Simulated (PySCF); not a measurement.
# C₄H₁₀OSi₂: what the fields show

```tsv
atom	x (Å)	y (Å)	z (Å)
O	3.8121	-0.5363	-0.3516
C	2.6489	-0.2551	-0.3824
C	1.5913	-0.7917	0.5463
C	1.0636	0.3678	1.3406
C	0.0137	1.1040	0.9995
Si	-1.1357	0.8632	-0.4763
Si	-2.8201	-0.6407	0.0330
H	2.2485	0.4817	-1.1058
H	0.7947	-1.2325	-0.0550
H	2.0292	-1.5456	1.2018
H	1.6488	0.6087	2.2207
H	-0.2440	1.9246	1.6586
H	-1.6386	2.2073	-0.7931
H	-0.3544	0.4562	-1.6558
H	-3.7586	-0.7899	-1.0817
H	-2.2986	-1.9788	0.3319
H	-3.6076	-0.2309	1.1982
```

Geometry: GFN2-xTB.

Computed with B3LYP/def2-SVPD, SCF density, gas phase in PySCF 2.14.0.

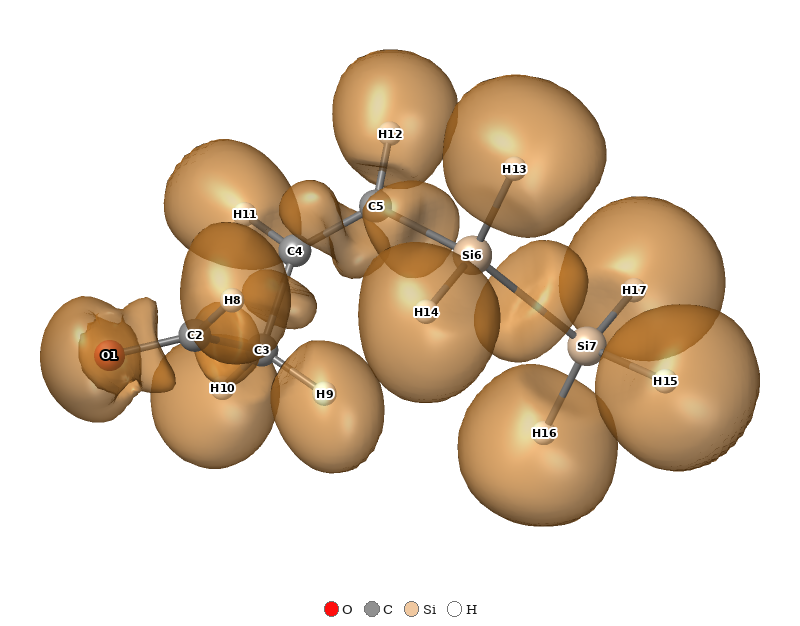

Figure 1. Isosurface of the ELF at 0.75 (orange), seen at a tilt. Core shells and regions of very low density are left out.

Where are the electrons localised?

The surface consists of three regions between bonded C–C atoms (shared pairs), one region between bonded C–Si atoms (shared pairs), one region between bonded Si–Si atoms (shared pairs), ten regions around hydrogen nuclei and one region on O in which the atom's valence shell and bonds are merged.


C–O (1.20 Å): the ELF peaks at about 0.85 between the atoms: a multiple bond. C–C (1.33 Å): the ELF peaks at about 0.95 between the atoms (a multiple bond).

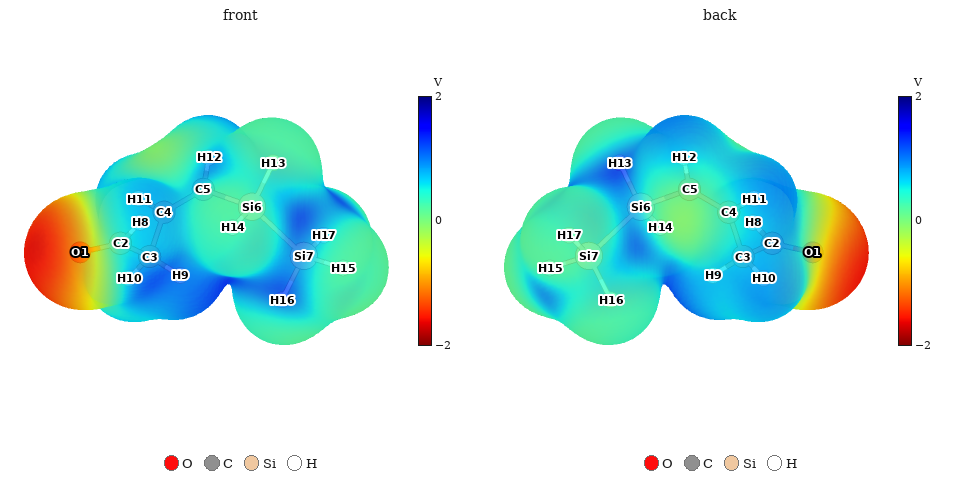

Figure 2. The molecular electrostatic potential painted on the density surface at 0.002 e/bohr³, seen from the front and from behind; the colour scale runs from red (negative) to blue (positive).

Which sites attract a positive test charge, and which a negative one?

A positive charge is drawn to the negative regions and a negative charge to the positive ones. The most negative region (about −1.6 V, or −37 kcal/mol for a unit charge) lies over O1, the most positive (about +1.3 V, or +30 kcal/mol for a unit charge) over C2, Si6, Si7 and H9. O1 is a likely acceptor of a hydrogen bond.

What dipole moment does the calculation give?

Its dipole moment is 2.63 D.

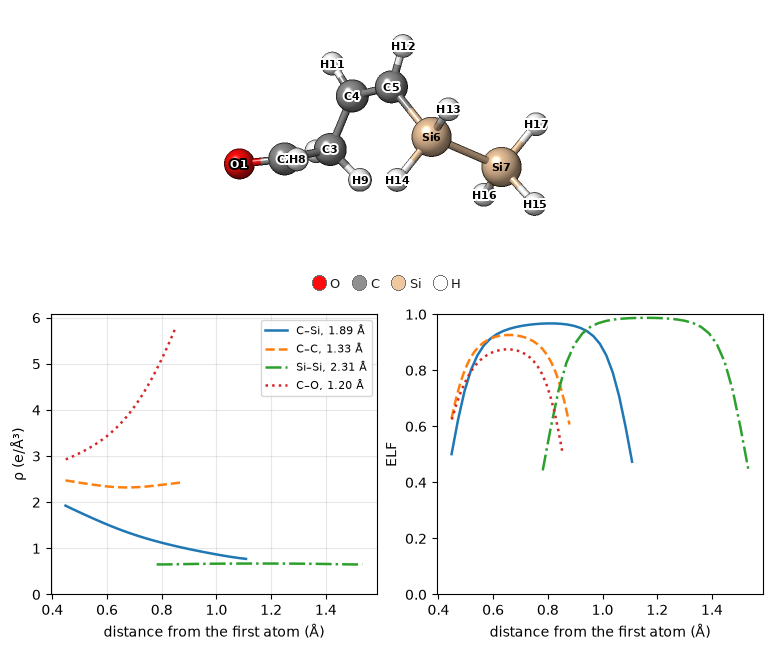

Figure 3. Total electron density and electron localisation function along straight lines between neighbouring atoms. The curves leave out the atomic cores. The structure is drawn too.

What kind of bonding do the profiles show?

C–Si (1.89 Å): the density is about 0.93 e/Å³ at the midpoint; the ELF peaks at about 0.95 between the atoms: a covalent bond.
C–C (1.33 Å): the density is about 2.3 e/Å³ at the midpoint; the ELF peaks at about 0.95 between the atoms (a multiple bond).
Si–Si (2.31 Å): ρ at the midpoint is about 0.67 e/Å³; the ELF peaks at about 1 between the atoms (a covalent bond).
C–O (1.20 Å): ρ is about 3.4 e/Å³ halfway; the ELF peaks at about 0.85 between the atoms: a short, multiple covalent bond.

Timing: the TDDFT B3LYP/def2-SVPD run behind this (17 atoms in its input) took 49 s on one thread of Arm Neoverse V1, with a peak memory of 0.89 GiB. The host was shared with other jobs.
